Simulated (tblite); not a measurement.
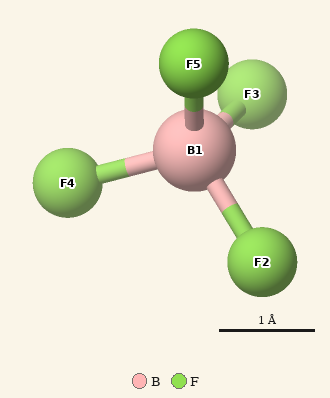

Figure 1. The input geometry (ball-and-stick view, seen at a tilt; atoms are numbered from 1 in the order of the input). Bond lengths as drawn: B–F 1.40 to 1.43 Å.

**Run report: BF4, geometry relaxation**

System: BF4, multiplicity 2.
Method: GFN2-xTB geometry optimisation, gas phase (tblite 0.8.0).

Input file:
```
{"job": {"kind": "relax", "xc": "GFN2-xTB", "basis": "xTB"}, "charge": 0, "multiplicity": 2}
B     -0.883429    -0.222683     1.113890
F     -0.826523    -1.334424     0.218637
F     -2.187879    -0.060649     1.582355
F     -0.036538    -0.469122     2.230528
F     -0.467096     0.947946     0.442353
```

The first line tells a small driver script what to run in tblite; the rest is the geometry in Å.

Run as:
```bash
OMP_NUM_THREADS=1 python <driver script> task.json out
```

Output:
```
step      E/eV     max force
  0    -549.89310    1.204
  1    -549.94359    0.769
  2    -549.96932    0.152
  3    -549.97015    0.043
  4    -549.97021    0.028
  5    -549.97028    0.023
  6    -549.97031    0.032
  7    -549.97063    0.080
  8    -549.96727    0.415
  9    -549.97112    0.105
 10    -549.97166    0.126
 11    -549.94673    0.417
 12    -549.97381    0.103
 13    -549.97477    0.067
 14    -549.97528    0.070
 15    -549.97558    0.073
 16    -549.97570    0.058
 17    -549.97583    0.027
 18    -549.97588    0.025
 19    -549.97593    0.031
 20    -549.97597    0.031
 21    -549.97602    0.022
 22    -549.97604    0.009
 23    -549.97604    0.003
```

Trajectory as extended XYZ (Å, eV, eV/Å), 19 of the 24 frames kept, from step=0 to step=23:
```
5
Properties=species:S:1:pos:R:3:forces:R:3 step=0 energy=-549.89310
B    -0.8834   -0.2227    1.1139    0.1840  -0.1090  -0.0660
F    -0.8265   -1.3344    0.2186   -0.0050   0.9450   0.7450
F    -2.1879   -0.0606    1.5824    0.7050  -0.1070  -0.2580
F    -0.0365   -0.4691    2.2305   -0.6200   0.1700  -0.8900
F    -0.4671    0.9479    0.4424   -0.2640  -0.8990   0.4690
5
Properties=species:S:1:pos:R:3:forces:R:3 step=1 energy=-549.94359
B    -0.8808   -0.2242    1.1129    0.1550  -0.1040  -0.0610
F    -0.8266   -1.3209    0.2293    0.0060   0.6070   0.4720
F    -2.1778   -0.0622    1.5787    0.3620  -0.0610  -0.1290
F    -0.0454   -0.4667    2.2178   -0.3770   0.1000  -0.5500
F    -0.4709    0.9351    0.4491   -0.1460  -0.5410   0.2680
5
Properties=species:S:1:pos:R:3:forces:R:3 step=3 energy=-549.97015
B    -0.8755   -0.2280    1.1109    0.0180  -0.0220  -0.0050
F    -0.8262   -1.3015    0.2442    0.0140   0.0360   0.0100
F    -2.1674   -0.0641    1.5751   -0.0360   0.0000   0.0240
F    -0.0572   -0.4636    2.2005   -0.0080  -0.0020  -0.0100
F    -0.4752    0.9182    0.4571    0.0120  -0.0130  -0.0180
5
Properties=species:S:1:pos:R:3:forces:R:3 step=4 energy=-549.97021
B    -0.8753   -0.2283    1.1108    0.0050  -0.0100   0.0010
F    -0.8260   -1.3009    0.2444    0.0130   0.0240   0.0000
F    -2.1679   -0.0641    1.5755   -0.0210  -0.0010   0.0190
F    -0.0573   -0.4636    2.2003   -0.0060  -0.0010  -0.0030
F    -0.4750    0.9180    0.4568    0.0100  -0.0120  -0.0170
5
Properties=species:S:1:pos:R:3:forces:R:3 step=5 energy=-549.97028
B    -0.8750   -0.2289    1.1108   -0.0180   0.0100   0.0110
F    -0.8254   -1.2997    0.2444    0.0100   0.0070  -0.0160
F    -2.1690   -0.0641    1.5764    0.0080  -0.0020   0.0110
F    -0.0576   -0.4637    2.2002   -0.0050   0.0000   0.0070
F    -0.4745    0.9174    0.4560    0.0050  -0.0150  -0.0130
5
Properties=species:S:1:pos:R:3:forces:R:3 step=6 energy=-549.97031
B    -0.8751   -0.2290    1.1110   -0.0240   0.0160   0.0140
F    -0.8250   -1.2991    0.2442    0.0090   0.0030  -0.0210
F    -2.1693   -0.0641    1.5769    0.0180  -0.0030   0.0090
F    -0.0579   -0.4637    2.2002   -0.0060   0.0010   0.0110
F    -0.4742    0.9169    0.4555    0.0030  -0.0160  -0.0120
5
Properties=species:S:1:pos:R:3:forces:R:3 step=8 energy=-549.96727
B    -0.8916   -0.2293    1.1264   -0.0880   0.1500   0.1050
F    -0.7962   -1.2586    0.2215   -0.1140  -0.1510  -0.1420
F    -2.1849   -0.0683    1.6163    0.3820  -0.0270  -0.1600
F    -0.0738   -0.4650    2.2070   -0.0490   0.0320   0.1330
F    -0.4550    0.8822    0.4165   -0.1310  -0.0030   0.0640
5
Properties=species:S:1:pos:R:3:forces:R:3 step=9 energy=-549.97112
B    -0.8796   -0.2289    1.1153   -0.0660   0.0550   0.0330
F    -0.8174   -1.2884    0.2380   -0.0020  -0.0210  -0.0690
F    -2.1731   -0.0653    1.5873    0.1040  -0.0130  -0.0010
F    -0.0622   -0.4640    2.2021   -0.0220   0.0070   0.0550
F    -0.4692    0.9076    0.4451   -0.0130  -0.0280  -0.0180
5
Properties=species:S:1:pos:R:3:forces:R:3 step=10 energy=-549.97166
B    -0.8817   -0.2286    1.1173   -0.0660   0.0590   0.0370
F    -0.8143   -1.2839    0.2349   -0.0090  -0.0230  -0.0800
F    -2.1740   -0.0658    1.5915    0.1250  -0.0160  -0.0050
F    -0.0642   -0.4641    2.2033   -0.0290   0.0100   0.0690
F    -0.4673    0.9035    0.4407   -0.0200  -0.0310  -0.0210
5
Properties=species:S:1:pos:R:3:forces:R:3 step=12 energy=-549.97381
B    -0.8861   -0.2272    1.1221   -0.0020   0.0250   0.0230
F    -0.8087   -1.2742    0.2256   -0.0230  -0.0050  -0.0610
F    -2.1720   -0.0676    1.6009    0.1030  -0.0120  -0.0030
F    -0.0703   -0.4638    2.2094   -0.0470   0.0150   0.0580
F    -0.4644    0.8939    0.4297   -0.0300  -0.0230  -0.0170
5
Properties=species:S:1:pos:R:3:forces:R:3 step=13 energy=-549.97477
B    -0.8887   -0.2263    1.1259    0.0510  -0.0030   0.0000
F    -0.8047   -1.2660    0.2178   -0.0400  -0.0170  -0.0350
F    -2.1696   -0.0691    1.6084    0.0660  -0.0040  -0.0130
F    -0.0759   -0.4633    2.2147   -0.0390   0.0160   0.0460
F    -0.4625    0.8859    0.4209   -0.0380   0.0080   0.0010
5
Properties=species:S:1:pos:R:3:forces:R:3 step=14 energy=-549.97528
B    -0.8872   -0.2263    1.1266    0.0610  -0.0220  -0.0260
F    -0.8059   -1.2651    0.2154   -0.0250  -0.0140  -0.0200
F    -2.1660   -0.0696    1.6084   -0.0010   0.0020   0.0130
F    -0.0782   -0.4626    2.2176   -0.0200   0.0090   0.0400
F    -0.4641    0.8847    0.4197   -0.0150   0.0250  -0.0070
5
Properties=species:S:1:pos:R:3:forces:R:3 step=15 energy=-549.97558
B    -0.8844   -0.2268    1.1262    0.0500  -0.0300  -0.0440
F    -0.8083   -1.2662    0.2138   -0.0060   0.0070   0.0050
F    -2.1632   -0.0698    1.6075   -0.0320   0.0010   0.0320
F    -0.0795   -0.4620    2.2205   -0.0170   0.0050   0.0140
F    -0.4660    0.8858    0.4198    0.0050   0.0160  -0.0070
5
Properties=species:S:1:pos:R:3:forces:R:3 step=17 energy=-549.97583
B    -0.8807   -0.2282    1.1238   -0.0040  -0.0050  -0.0270
F    -0.8100   -1.2664    0.2124    0.0070   0.0020   0.0140
F    -2.1619   -0.0700    1.6089    0.0020  -0.0050   0.0210
F    -0.0819   -0.4612    2.2235   -0.0190   0.0030  -0.0130
F    -0.4671    0.8869    0.4192    0.0130   0.0050   0.0040
5
Properties=species:S:1:pos:R:3:forces:R:3 step=18 energy=-549.97588
B    -0.8801   -0.2286    1.1227   -0.0180   0.0080  -0.0150
F    -0.8100   -1.2662    0.2125    0.0070  -0.0100   0.0060
F    -2.1618   -0.0702    1.6099    0.0160  -0.0060   0.0140
F    -0.0828   -0.4610    2.2237   -0.0150   0.0020  -0.0100
F    -0.4668    0.8870    0.4190    0.0110   0.0050   0.0060
5
Properties=species:S:1:pos:R:3:forces:R:3 step=19 energy=-549.97593
B    -0.8799   -0.2288    1.1215   -0.0240   0.0180  -0.0050
F    -0.8098   -1.2663    0.2128    0.0040  -0.0200  -0.0040
F    -2.1616   -0.0704    1.6109    0.0230  -0.0060   0.0070
F    -0.0838   -0.4607    2.2235   -0.0100   0.0010  -0.0030
F    -0.4664    0.8873    0.4191    0.0070   0.0060   0.0050
5
Properties=species:S:1:pos:R:3:forces:R:3 step=20 energy=-549.97597
B    -0.8800   -0.2288    1.1200   -0.0220   0.0230   0.0010
F    -0.8096   -1.2667    0.2131    0.0020  -0.0230  -0.0110
F    -2.1611   -0.0707    1.6122    0.0220  -0.0040   0.0010
F    -0.0850   -0.4605    2.2232   -0.0040   0.0000   0.0040
F    -0.4658    0.8878    0.4193    0.0020   0.0050   0.0050
5
Properties=species:S:1:pos:R:3:forces:R:3 step=22 energy=-549.97604
B    -0.8804   -0.2281    1.1175   -0.0020   0.0080   0.0010
F    -0.8096   -1.2686    0.2133   -0.0010  -0.0060  -0.0050
F    -2.1595   -0.0713    1.6137    0.0020   0.0000  -0.0020
F    -0.0869   -0.4601    2.2232    0.0030  -0.0020   0.0050
F    -0.4651    0.8892    0.4200   -0.0030  -0.0010   0.0010
5
Properties=species:S:1:pos:R:3:forces:R:3 step=23 energy=-549.97604
B    -0.8804   -0.2279    1.1175    0.0010   0.0030  -0.0010
F    -0.8097   -1.2688    0.2132    0.0000   0.0000   0.0000
F    -2.1594   -0.0713    1.6136   -0.0010   0.0000   0.0000
F    -0.0868   -0.4601    2.2233    0.0010  -0.0010   0.0010
F    -0.4652    0.8893    0.4201   -0.0010  -0.0010   0.0000
```

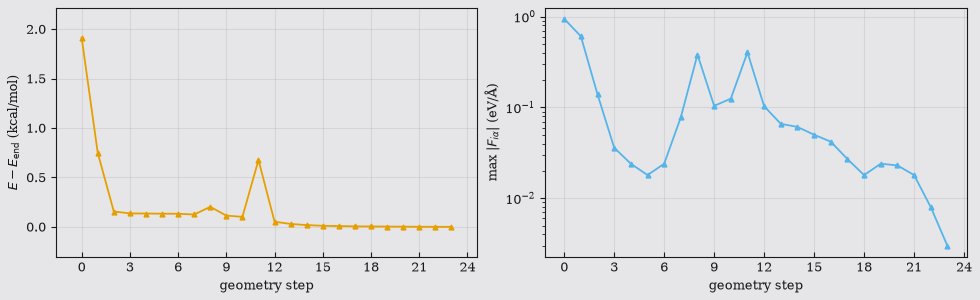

Figure 2. Progress of the relaxation, step by step (steps are counted from 0).

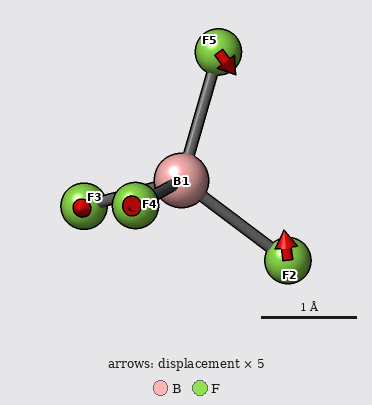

Figure 3. The starting structure with the displacements as red arrows, magnified 5 times (ball-and-stick view, seen at a tilt). The two geometries are laid on each other by the best rigid fit. F2 moves most after the best rigid fit: 0.068 Å. Largest moves by element: F 0.068 Å, B 0.007 Å. Among the contacts that change: B1–F2 1.429 → 1.381 Å, B1–F4 1.423 → 1.381 Å, B1–F5 1.412 → 1.381 Å, B1–F3 1.396 → 1.381 Å. Among the angles that change: F2–B1–F5 109.6° → 105.3°, F3–B1–F4 108.2° → 105.3°, F2–B1–F4 109.5° → 111.6°. Over 23 geometry steps the energy falls by 1.91 kcal/mol. The largest force component goes from 0.94 to 0.003 eV/Å. (Atoms are counted from 1 in the order of the input.)

Results in brief:

```json
{"quantity": "outcome", "value": "converged"}
{"quantity": "total energy", "value": "−549.9760 eV"}
{"quantity": "hardware", "value": "1 CPU thread, shared host"}
{"quantity": "peak memory", "value": "0.17 GiB"}
```

The GFN2-xTB geometry optimisation behind this (5 atoms in its input) took 0.14 s (wall time) on one thread of Arm Neoverse V2. The machine was shared, so the time is rough.
